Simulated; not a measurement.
# Simulated STM of Au(110)-(1x2)-Sn, hollow site

What would an STM show on Au(110)-(1x2)-Sn, hollow site at several biases?

Program: an electronic-structure code. Level of theory: plane-wave DFT, PBE, built-in PAW, in the first sound run; inputs show where later runs differ. Results are calculated unless marked as measured.

## Step 1: The structure

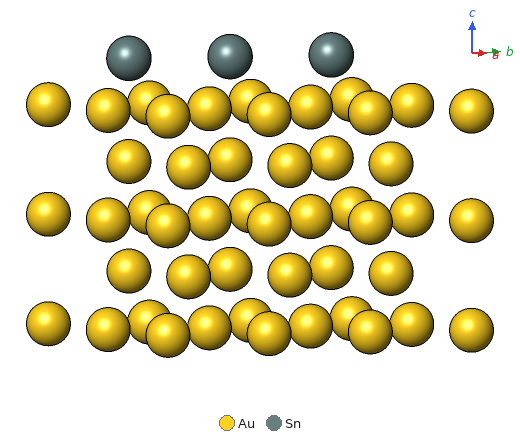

The starting structure, seen from the side, with the c axis up (gold yellow, tin teal). 1×3×1 cells are drawn. Some periodic images of atoms are drawn too.

The cell holds 11 atoms: 10 Au and 1 Sn. Its edges and angles: a = 8.160 Å, b = 2.885 Å, c = 24.044 Å, α = 90.0°, β = 90.0°, γ = 90.0°. Vacuum lies along c.

## Step 2: Relaxing the slab

The structure is relaxed first, because levels and dipoles at a surface follow the positions of the outer atoms.

input.yaml

```yaml
crystal:
  lattice:
    - [8.16, 0.0, 0.0]
    - [0.0, 2.8849956672, 0.0]
    - [0.0, 0.0, 24.0438045076]
  atoms:
    - { symbol: Au, position: [0.0, 0.0, 0.3535214237] }
    - { symbol: Au, position: [0.5, 0.0, 0.3535214237] }
    - { symbol: Au, position: [0.25, 0.5, 0.4135159987] }
    - { symbol: Au, position: [0.75, 0.5, 0.4135159987] }
    - { symbol: Au, position: [0.0, 0.0, 0.4735105737] }
    - { symbol: Au, position: [0.5, 0.0, 0.4735105737] }
    - { symbol: Au, position: [0.25, 0.5, 0.5335051488] }
    - { symbol: Au, position: [0.75, 0.5, 0.5335051488] }
    - { symbol: Au, position: [0.0, 0.0, 0.5934997238] }
    - { symbol: Au, position: [0.5, 0.0, 0.5934997238] }
    - { symbol: Sn, position: [0.25, 0.5, 0.6464785763] }
kpoints:
  mp_grid: { grid: [4, 10, 1] }
hamiltonian:
  xc: pbe
scf:
  occupations: { method: fermi_dirac, width: 0.1 }
  convergence: { dr2_threshold: 1.0e-08 }
efield:
  axis: 3
  dipole_correction: true
  ramp_position: 0.97
  ramp_width: 0.06
relax:
  f_tol: 0.015
  max_steps: 90
  constraints: [{ sites: [0, 1, 2, 3] }]
output:
  write_potential: true
  write_density: true
  volumetric_format: npy
```

On the command line:

```sh
dft run input.yaml --threads 4 --pin off --max-ram 12288MiB --backend cpu --events-out ev --progress --plain --runs-dir out
```

Numbers of over 12 decimals in the logs are rounded to 6 here.

Output:

```text
Engine: dft, aarch64-unknown-linux-gnu
Pseudopotentials: kind: paw
Pseudopotential: Au, paw, valence charge 19, recommended cutoff 420 eV (normal), Au.paw
Pseudopotential: Sn, paw, valence charge 14, recommended cutoff 420 eV (normal), Sn.paw
Functional definition: PBE
  parameter kappa = 0.804
  parameter beta = 0.066725
  exchange = pbe_x(kappa = kappa, mu = beta*pi^2/3)
  correlation = pbe_c(beta = beta)
Crystal: 11 atoms, lattice volume = 566.029 Å³
Basis set: ecut = 420 eV, 11083 PW (Γ), exchange–correlation on 120×40×324 points (8 copies of the dense FFT grid, shifted against one another)
Bands: 123, of which v1, the nominal top of the filled ones, is band 102 counted from 1 (101 counted from 0)
Symmetry: 4 space group operations
Space group: Pmm2 (ITA 25), of the structure as read, at distance tolerance 8.3e-5 Å
k-points: 18 of 40
Non-local potential: Au, projectors of the file, l = 0: 3, l = 1: 2, l = 2: 2, l = 3: 1
Non-local potential: Sn, projectors of the file, l = 0: 2, l = 1: 2, l = 2: 2, l = 3: 2
PAW form: soft (Blöchl's): semilocal exchange-correlation on the pseudo side does not see the compensation charge
PAW one-centre angular grid: Au, 590 points (default); XC on 64 Gauss nodes
PAW one-centre angular grid: Sn, 590 points (default); XC on 64 Gauss nodes
Initial density: superposition of atomic densities (neutral atoms: chi_scale 0, normalization atom), corrected by the library's trained network
Initial wavefunctions: pseudopotential atomic-orbital guess
Functional: x = pbe(κ = 0.804, μ = 0.219515), c = pbe(β = 0.066725)
SCF iter   1: F=—  HF=-137515.160795 eV  |F-HF|=—  |Δ(HF+E_count)|=         —  Δρ=2.29e-3  dr2=3.59e-1  ethr=1.77e-3  p=0.015 e·Å  D=4.70e-3 V/Å  ΔV_dip=-0.11 eV  dr2_dipole=1.23e-1  V_vac-E_F(+/−)=4.44/4.55 eV  ⟨swp⟩=7.8  Hψ=9682  notcnv=0  defer=109
efield: sawtooth ramp at fractional position 0.9700 (set: `efield.ramp_position`, or a place that a band, a saddle search or an elastic batch's reference lends), width 0.0600; the density the first Hamiltonian is built on has a dipole p = 0.015 e·Å; the dipole correction subtracts the counter field D = 4.70e-3 V/Å, which shifts the + side's vacuum level by -0.11 eV against the − side's; the planar-averaged density in the ramp window peaks in size at 8.2e-6 e/Å³
preconditioner: auto → LDOS  [metal: Δε(μ)=0.015 eV  Ē_g=10.057 eV  σ=0.100 eV  W_gap=0.04  n_scr=86 (ndim 8)  ℏωp=17.4 eV  f_vac=0.607  D(μ)=3.83/eV (n_scr^D=22)  β→1.0]
SCF iter   2: F=—  HF=-137515.172003 eV  |F-HF|=—  |Δ(HF+E_count)|=   1.12e-2  Δρ=2.14e-3  dr2=9.70e-2  ethr=1.76e-4  p=0.086 e·Å  D=2.74e-2 V/Å  ΔV_dip=-0.66 eV  dr2_dipole=1.07e-2  V_vac-E_F(+/−)=4.47/5.13 eV  ⟨swp⟩=2.3  Hψ=3841  notcnv=0  defer=156
SCF iter   3: F=—  HF=-137515.154611 eV  |F-HF|=—  |Δ(HF+E_count)|=   1.74e-2  Δρ=3.87e-4  dr2=1.10e-3  ethr=4.75e-5  p=0.071 e·Å  D=2.28e-2 V/Å  ΔV_dip=-0.55 eV  dr2_dipole=2.30e-5  V_vac-E_F(+/−)=4.44/4.99 eV  ⟨swp⟩=2.0  Hψ=3317  notcnv=0  defer=156
SCF iter   4: F=—  HF=-137515.154345 eV  |F-HF|=—  |Δ(HF+E_count)|=   2.66e-4  Δρ=1.29e-4  dr2=2.07e-4  ethr=5.40e-7  p=0.071 e·Å  D=2.26e-2 V/Å  ΔV_dip=-0.54 eV  dr2_dipole=1.56e-5  V_vac-E_F(+/−)=4.44/4.99 eV  ⟨swp⟩=3.0  Hψ=4231  notcnv=0  defer=156
SCF iter   5: F=—  HF=-137515.154371 eV  |F-HF|=—  |Δ(HF+E_count)|=   2.60e-5  Δρ=5.28e-5  dr2=2.35e-5  ethr=1.02e-7  p=0.071 e·Å  D=2.28e-2 V/Å  ΔV_dip=-0.55 eV  dr2_dipole=5.14e-7  V_vac-E_F(+/−)=4.44/4.99 eV  ⟨swp⟩=2.0  Hψ=3086  notcnv=0  defer=156
SCF iter   6: F=—  HF=-137515.154294 eV  |F-HF|=—  |Δ(HF+E_count)|=   7.74e-5  Δρ=1.40e-5  dr2=1.37e-6  ethr=1.15e-8  p=0.072 e·Å  D=2.29e-2 V/Å  ΔV_dip=-0.55 eV  dr2_dipole=3.44e-8  V_vac-E_F(+/−)=4.44/4.99 eV  ⟨swp⟩=2.1  Hψ=3165  notcnv=0  defer=156
SCF iter   7: F=—  HF=-137515.154404 eV  |F-HF|=—  |Δ(HF+E_count)|=   1.11e-4  Δρ=4.38e-6  dr2=1.03e-7  ethr=6.73e-10  p=0.072 e·Å  D=2.29e-2 V/Å  ΔV_dip=-0.55 eV  dr2_dipole=5.23e-12  V_vac-E_F(+/−)=4.44/4.99 eV  ⟨swp⟩=3.5  Hψ=4989  notcnv=0  defer=146
SCF iter   8: F=—  HF=-137515.154405 eV  |F-HF|=—  |Δ(HF+E_count)|=   3.28e-7  Δρ=1.40e-6  dr2=1.40e-8  ethr=4.90e-12  p=0.072 e·Å  D=2.29e-2 V/Å  ΔV_dip=-0.55 eV  dr2_dipole=4.59e-12  V_vac-E_F(+/−)=4.44/4.99 eV  ⟨swp⟩=10.9  Hψ=16024  notcnv=0
SCF iter   9: F=-137515.154405 eV  HF=-137515.154405 eV  |F-HF|=1.29e-8  |Δ(HF+E_count)|=   1.89e-8  Δρ=4.08e-7  dr2=9.71e-10  ethr=4.90e-12  p=0.072 e·Å  D=2.29e-2 V/Å  ΔV_dip=-0.55 eV  dr2_dipole=3.89e-11  V_vac-E_F(+/−)=4.44/4.99 eV  ⟨swp⟩=9.7  Hψ=14546  notcnv=0
SCF 1 converged in 9 iterations: F = -137515.154405 eV  dr2 = 9.71e-10
  greatest PAW one-centre occupation: 1.000 electrons in one spin orbital (limit 2), on the Au atom at site 7 (counted from 0), in its partial waves of l = 0
relax step   1: F+E_penalty+E_count = -137515.15440476 eV  Δ(F+E_penalty+E_count) = +0.000e0 eV  max|allowed force component| = 1.680e0 eV/Å  Δτ_max = 0.0000 Å  (9 SCF iters, accepted)
Initial density: handed on by an earlier stage of this run
Initial wavefunctions: those handed on with the density
iter 1 solved again at ethr=4.24e-5 eV; its pass at ethr=3.10e-3 eV (dr2=8.65e-2 eV) is discarded
SCF iter   1: F=—  HF=-137515.460914 eV  |F-HF|=—  |Δ(HF+E_count)|=         —  Δρ=3.68e-3  dr2=8.77e-2  ethr=4.24e-5  p=0.072 e·Å  D=2.29e-2 V/Å  ΔV_dip=-0.55 eV  dr2_dipole=1.12e-3  V_vac-E_F(+/−)=4.44/4.99 eV  ⟨swp⟩=2.0  Hψ=9106  notcnv=0  defer=157
efield: sawtooth ramp at fractional position 0.9700 (set: `efield.ramp_position`, or a place that a band, a saddle search or an elastic batch's reference lends), width 0.0600; the density the first Hamiltonian is built on has a dipole p = 0.072 e·Å; the dipole correction subtracts the counter field D = 2.29e-2 V/Å, which shifts the + side's vacuum level by -0.55 eV against the − side's; the planar-averaged density in the ramp window peaks in size at 6.0e-6 e/Å³
preconditioner: auto → LDOS  [metal: Δε(μ)=0.010 eV  Ē_g=9.953 eV  σ=0.100 eV  W_gap=0.03  n_scr=86 (ndim 8)  ℏωp=17.4 eV  f_vac=0.601  D(μ)=3.97/eV (n_scr^D=22)  β→1.0]
SCF iter   2: F=—  HF=-137515.462821 eV  |F-HF|=—  |Δ(HF+E_count)|=   1.91e-3  Δρ=2.49e-3  dr2=7.74e-2  ethr=4.24e-5  p=0.080 e·Å  D=2.55e-2 V/Å  ΔV_dip=-0.61 eV  dr2_dipole=3.15e-3  V_vac-E_F(+/−)=4.31/4.92 eV  ⟨swp⟩=2.0  Hψ=3611  notcnv=0  defer=157
SCF iter   3: F=—  HF=-137515.444722 eV  |F-HF|=—  |Δ(HF+E_count)|=   1.81e-2  Δρ=4.89e-4  dr2=1.94e-3  ethr=3.79e-5  p=0.078 e·Å  D=2.48e-2 V/Å  ΔV_dip=-0.60 eV  dr2_dipole=1.61e-4  V_vac-E_F(+/−)=4.35/4.94 eV  ⟨swp⟩=2.1  Hψ=3475  notcnv=0  defer=157
[...]
SCF iter   8: F=—  HF=-137515.585678 eV  |F-HF|=—  |Δ(HF+E_count)|=   4.63e-7  Δρ=1.91e-6  dr2=2.57e-8  ethr=9.07e-11  p=0.081 e·Å  D=2.57e-2 V/Å  ΔV_dip=-0.62 eV  dr2_dipole=3.60e-10  V_vac-E_F(+/−)=4.30/4.92 eV  ⟨swp⟩=2.9  Hψ=4292  notcnv=0  defer=158
SCF iter   9: F=-137515.585678 eV  HF=-137515.585678 eV  |F-HF|=1.41e-8  |Δ(HF+E_count)|=   2.67e-8  Δρ=6.20e-7  dr2=1.81e-9  ethr=4.90e-12  p=0.081 e·Å  D=2.57e-2 V/Å  ΔV_dip=-0.62 eV  dr2_dipole=4.72e-13  V_vac-E_F(+/−)=4.30/4.92 eV  ⟨swp⟩=9.8  Hψ=14753  notcnv=0
SCF 3 converged in 9 iterations: F = -137515.585678 eV  dr2 = 1.81e-9
relax step   3: F+E_penalty+E_count = -137515.58567816 eV  Δ(F+E_penalty+E_count) = -1.412e-1 eV  max|allowed force component| = 1.022e-1 eV/Å  Δτ_max = 0.1951 Å  (9 SCF iters, accepted)
[...]
relax step   4: F+E_penalty+E_count = -137515.60552668 eV  Δ(F+E_penalty+E_count) = -1.985e-2 eV  max|allowed force component| = 1.222e-1 eV/Å  Δτ_max = 0.1568 Å  (9 SCF iters, accepted)
[...]
relax step   5: F+E_penalty+E_count = -137515.60843693 eV  Δ(F+E_penalty+E_count) = -2.910e-3 eV  max|allowed force component| = 2.051e-2 eV/Å  Δτ_max = 0.0424 Å  (7 SCF iters, accepted)
SCF iter   1: F=—  HF=-137515.608631 eV  |F-HF|=—  |Δ(HF+E_count)|=         —  Δρ=1.93e-4  dr2=2.20e-4  ethr=9.20e-7  p=0.083 e·Å  D=2.66e-2 V/Å  ΔV_dip=-0.64 eV  dr2_dipole=2.34e-6  V_vac-E_F(+/−)=4.30/4.94 eV  ⟨swp⟩=3.0  Hψ=5001  notcnv=0  defer=163
efield: sawtooth ramp at fractional position 0.9700 (set: `efield.ramp_position`, or a place that a band, a saddle search or an elastic batch's reference lends), width 0.0600; the density the first Hamiltonian is built on has a dipole p = 0.083 e·Å; the dipole correction subtracts the counter field D = 2.66e-2 V/Å, which shifts the + side's vacuum level by -0.64 eV against the − side's; the planar-averaged density in the ramp window peaks in size at 3.2e-6 e/Å³
preconditioner: auto → LDOS  [metal: Δε(μ)=0.027 eV  Ē_g=9.770 eV  σ=0.100 eV  W_gap=0.07  n_scr=86 (ndim 8)  ℏωp=17.4 eV  f_vac=0.591  D(μ)=3.86/eV (n_scr^D=22)  β→1.0]
SCF iter   2: F=—  HF=-137515.608643 eV  |F-HF|=—  |Δ(HF+E_count)|=   1.17e-5  Δρ=1.47e-4  dr2=2.41e-4  ethr=1.08e-7  p=0.083 e·Å  D=2.65e-2 V/Å  ΔV_dip=-0.64 eV  dr2_dipole=4.02e-6  V_vac-E_F(+/−)=4.30/4.94 eV  ⟨swp⟩=2.6  Hψ=4376  notcnv=0  defer=161
SCF iter   3: F=—  HF=-137515.608598 eV  |F-HF|=—  |Δ(HF+E_count)|=   4.53e-5  Δρ=2.14e-5  dr2=2.93e-6  ethr=1.08e-7  p=0.083 e·Å  D=2.66e-2 V/Å  ΔV_dip=-0.64 eV  dr2_dipole=1.89e-9  V_vac-E_F(+/−)=4.30/4.94 eV  ⟨swp⟩=2.0  Hψ=3589  notcnv=0  defer=161
SCF iter   4: F=—  HF=-137515.608588 eV  |F-HF|=—  |Δ(HF+E_count)|=   9.63e-6  Δρ=8.05e-6  dr2=7.73e-7  ethr=1.44e-9  p=0.083 e·Å  D=2.66e-2 V/Å  ΔV_dip=-0.64 eV  dr2_dipole=5.76e-8  V_vac-E_F(+/−)=4.30/4.94 eV  ⟨swp⟩=3.0  Hψ=4521  notcnv=0  defer=161
SCF iter   5: F=—  HF=-137515.608588 eV  |F-HF|=—  |Δ(HF+E_count)|=   9.37e-8  Δρ=2.05e-6  dr2=3.97e-8  ethr=3.79e-10  p=0.083 e·Å  D=2.66e-2 V/Å  ΔV_dip=-0.64 eV  dr2_dipole=2.76e-9  V_vac-E_F(+/−)=4.30/4.94 eV  ⟨swp⟩=2.0  Hψ=3175  notcnv=0  defer=161
SCF iter   6: F=-137515.608588 eV  HF=-137515.608588 eV  |F-HF|=1.05e-8  |Δ(HF+E_count)|=   6.05e-9  Δρ=6.71e-7  dr2=3.64e-9  ethr=4.90e-12  p=0.083 e·Å  D=2.66e-2 V/Å  ΔV_dip=-0.64 eV  dr2_dipole=2.64e-10  V_vac-E_F(+/−)=4.30/4.94 eV  ⟨swp⟩=10.0  Hψ=15175  notcnv=0
SCF 6 converged in 6 iterations: F = -137515.608588 eV  dr2 = 3.64e-9
relax step   6: F+E_penalty+E_count = -137515.60858810 eV  Δ(F+E_penalty+E_count) = -1.512e-4 eV  max|allowed force component| = 2.746e-3 eV/Å  Δτ_max = 0.0067 Å  (6 SCF iters, accepted)
NSCF: frozen V_eff on 18 k-points
the band table was solved once a step of the walk had ended and its energy, with any forces and stress, was formed, with the checks that follow a solve (11889 applications of the Hamiltonian). They found nothing against the state; the energy, forces and stress were not computed again (output.eigenvalues in the input reference)
WARN: The output density's exchange-correlation potential varies sharply where the density is thin. Do not read a vacuum level from v_tot or v_xc, or from such a field of the output density. On a cell that repeats whose density bears no net charge and no dipole along the vacuum's axis use v_es (v_loc + v_h of the components); under efield.dipole_correction with no amplitude use v_es + v_field, which holds any externa [...]
SCF converged after 6 iterations
Free energy (F): -137515.608588 eV
Harris-Foulkes:  -137515.608588 eV  (|F-HF|=1.05e-8)
Internal energy: -137515.483405 eV  (E = F + TS)
E sigma→0 (E₀):  -137515.545996 eV
Entropy (-TS):   -0.125183 eV (-11.380 meV/atom)
Fermi energy:    3.649991 eV
Dipole field:    D = 0.026626 V/Å  (p = 0.083287 e·Å, saw-weighted, corrected)
Work function:   Φ+ = 4.2959 eV   Φ− = 4.9361 eV
Levels:          The Fermi level and band energies are counted from a zero that moves with the ramp; work functions are not
--- Per-component energies (eV) ---
  E_band       = -5407.233179
  E_kinetic    = 6228.004797
  E_local      = -294593.565426  (includes V_loc(G=0)·N_el)
  E_nonlocal   = 711.096195
  E_hartree    = 144529.421006
  E_xc         = -2656.097429
  E_vxc        = -2838.839633  (∫ρ·V_xc dr)
  E_paw        = -101204.698163  (= ΣΔE_a)
  E_vpaw       = -3973.851421  (= ΣTr[D̂ρ^β])
  E_aug_tail   = 0.014378  (compensation charges beyond the density's cutoff)
  E_efield     = 0.001109  (sawtooth field / dipole correction)
  E_vefield    = 1.072058  (∫n·V_field dr)
  E_ewald      = 109470.340127
  E_smearing   = -0.125183  (= −TS)
  E_closure    = -0.000000  (closes the sum)
  Σ components = -137515.608588   (vs F -137515.608588, Δ=0.00e0)
--- Forces (eV/Å), atoms counted from 1 ---
  atom   1  Au     0.01517543     0.00000000     0.22265151
  atom   2  Au    -0.01517543     0.00000000     0.22265151
  atom   3  Au     0.00000000     0.00000000    -0.15372181
  atom   4  Au     0.00000000     0.00000000    -0.28963164
  atom   5  Au    -0.00004251     0.00000000    -0.00079414
  atom   6  Au     0.00004251     0.00000000    -0.00079414
  atom   7  Au     0.00000000     0.00000000    -0.00161324
  atom   8  Au     0.00000000     0.00000000    -0.00198054
  atom   9  Au     0.00002636     0.00000000     0.00024999
  atom  10  Au    -0.00002636     0.00000000     0.00024999
  atom  11  Sn     0.00000000     0.00000000     0.00274575
  max |Σ_I F_I| component: 1.32e-5 eV/Å
--- Band table (eV; the first three rows and the last of 18) ---
  k-point 0: bands = [... 98 lower, 1.8202, 1.8854, 1.9868, 2.0162, 2.1257, 2.3575, 3.1643, 3.8520, ... 17 higher]
  k-point 1: bands = [... 98 lower, 1.7090, 1.8538, 2.0791, 2.1596, 2.5960, 2.9675, 3.8412, 4.1523, ... 17 higher]
  k-point 2: bands = [... 98 lower, 1.9585, 2.1171, 2.4712, 2.5394, 3.3258, 3.8052, 4.6275, 5.1557, ... 17 higher]
  k-point 17: bands = [... 98 lower, 3.9785, 4.0105, 4.0821, 4.7122, 4.9970, 5.0649, 5.4291, 6.3255, ... 17 higher]
--- Relaxed structure (6 steps of the walk, 6 accepted, 0 SCFs on fresh bases) ---
  F+E_penalty+E_count = -137515.60858810 eV   max|allowed force component| = 2.746e-3 eV/Å
  atoms:
    - { symbol: Au, position: [0.0, 0.0, 0.3535214237] }
    - { symbol: Au, position: [0.5, 0.0, 0.3535214237] }
    - { symbol: Au, position: [0.25, 0.5, 0.4135159987] }
    - { symbol: Au, position: [0.750000, 0.5, 0.4135159987] }
    - { symbol: Au, position: [-0.00834011, 0.0, 0.478690] }
    - { symbol: Au, position: [0.508340, 0.0, 0.478690] }
    - { symbol: Au, position: [0.25, 0.5, 0.536423] }
    - { symbol: Au, position: [0.750000, 0.5, 0.547953] }
    - { symbol: Au, position: [0.00166824, 0.0, 0.606025] }
    - { symbol: Au, position: [0.498332, 0.0, 0.606025] }
    - { symbol: Sn, position: [0.25, 0.5, 0.668508] }
```

Wall time 3.5 min (4 threads of Arm Neoverse V1, shared host); peak memory 2 GiB.

Step by step:

```
step  energy less that of the first step (eV)  largest force component (eV/Å)
   1                                   0.0000                          1.6796
   2                                  -0.2901                          0.3407
   3                                  -0.4313                          0.1022
   4                                  -0.4511                          0.1222
   5                                  -0.4540                          0.0205
   6                                  -0.4542                          0.0027
```

Forces are held to the 4 operations that the run works with; a distortion that breaks them can't arise in this run.

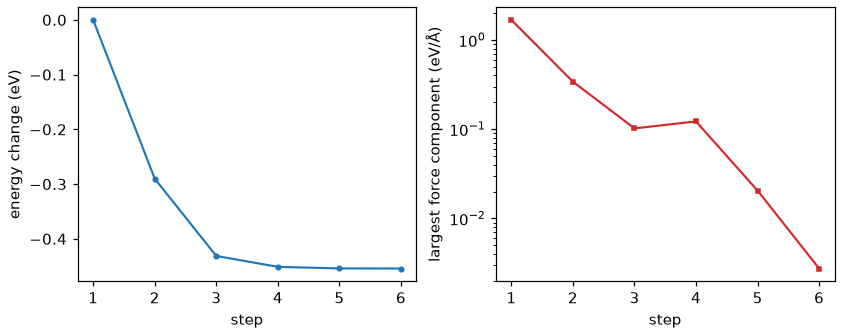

Energy and largest force along the relaxation.

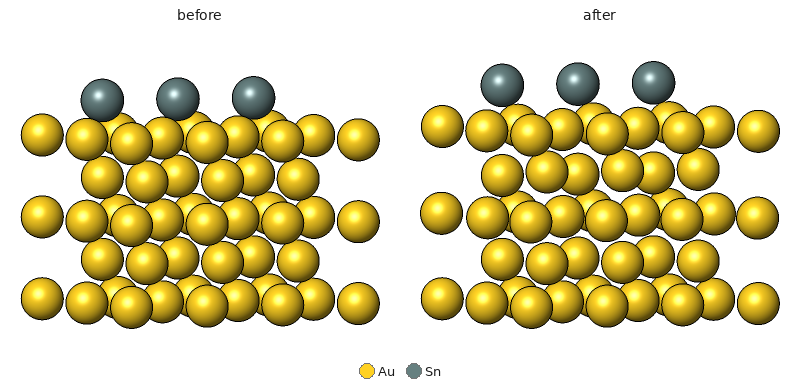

The structure before and after the relaxation, drawn at the same scale.

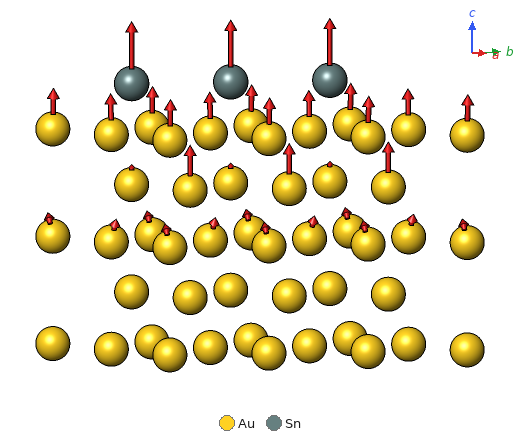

Displacements in the relaxation, exaggerated; the longest in the cell stands for 0.53 Å. 1×3×1 cells are drawn. Some periodic images of atoms are drawn too.

The atoms that moved most (Å):

```
atom      dx     dy     dz  length
Sn11   0.000  0.000  0.530   0.530
 Au8   0.000  0.000  0.347   0.347
 Au9   0.014  0.000  0.301   0.301
Au10  -0.014  0.000  0.301   0.301
 Au6   0.068  0.000  0.125   0.142
 Au5  -0.068  0.000  0.125   0.142
 Au7   0.000  0.000  0.070   0.070
```

This step gave:

```yaml
energy_at_zero_smearing: -137515.5460 eV
work_function_upper_face: 4.296 eV
work_function_lower_face: 4.936 eV
dipole_along_the_normal: 0.08329 e·Å
step_between_the_vacuum_levels: -0.6402 eV
```

The relaxation took 6 steps and lowered the energy by 0.45 eV; the largest force on the free atoms ends at 0.0027 eV/Å.

The work function of the upper face is 4.30 eV.

[end of part 1 of 3]

[Logs are printed without paths, hosts, clocks, repeated set-up lines and the standing remarks that a program may print on its own settings, such as how far it seeks lower states.]

[Hosts, paths, dates, database ids (printed as entryN), source tags and the programs' standing remarks are cut or masked in the printed files.]
